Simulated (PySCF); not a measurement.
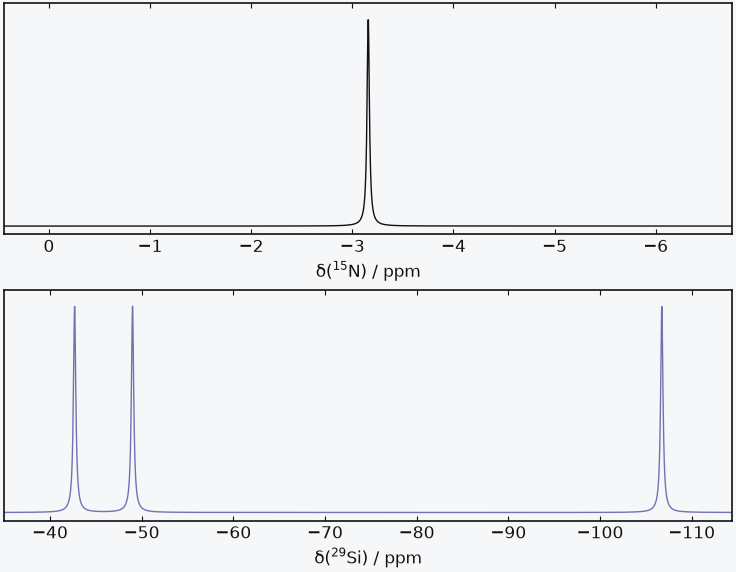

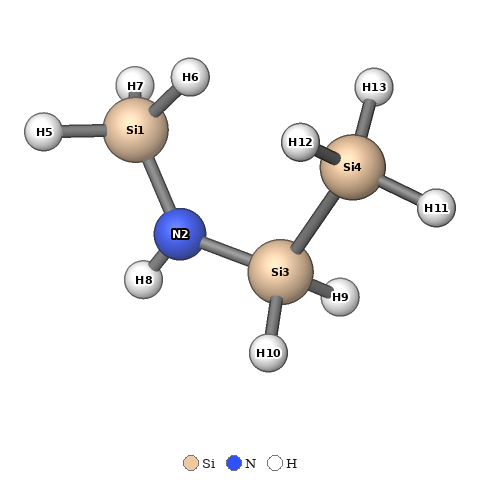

Spectrum and numbered structure of Si₃NH₉, SMILES [SiH3]N[SiH2][SiH3]. GIAO shifts, PBE0/pcSseg-1 (IEF-PCM dichloromethane) with PySCF 2.14.0, at a PBE0-D3(BJ)/def2-SVP geometry (no frequency check), against NH₃ for ¹⁵N and TMS for ²⁹Si computed at the same level (¹⁵N: a single molecule, while the usual scales start at liquid NH₃ or nitromethane; multiply bonded nitrogen can come out tens of ppm too deshielded). fully decoupled, line heights follow the number of nuclei, widths are arbitrary (no quadrupolar broadening); values of one conformer, averaged over methyl-type rotors and exact or near symmetry; other conformers aren't averaged in.

Where does the ¹⁵N line lie?

At −3.2 ppm (N2).

Which ²⁹Si nuclei are the least shielded, and which the most?

Least shielded: Si3 at −42.7 ppm. Most shielded: Si4 at −106.7 ppm.

Timing: the PBE0/pcSseg-1 NMR shielding run behind this (13 atoms in its input) took 7.4 s (wall time) on one thread of Arm Neoverse V2, with a peak memory of 0.79 GiB. The host was shared, so the time is rough.
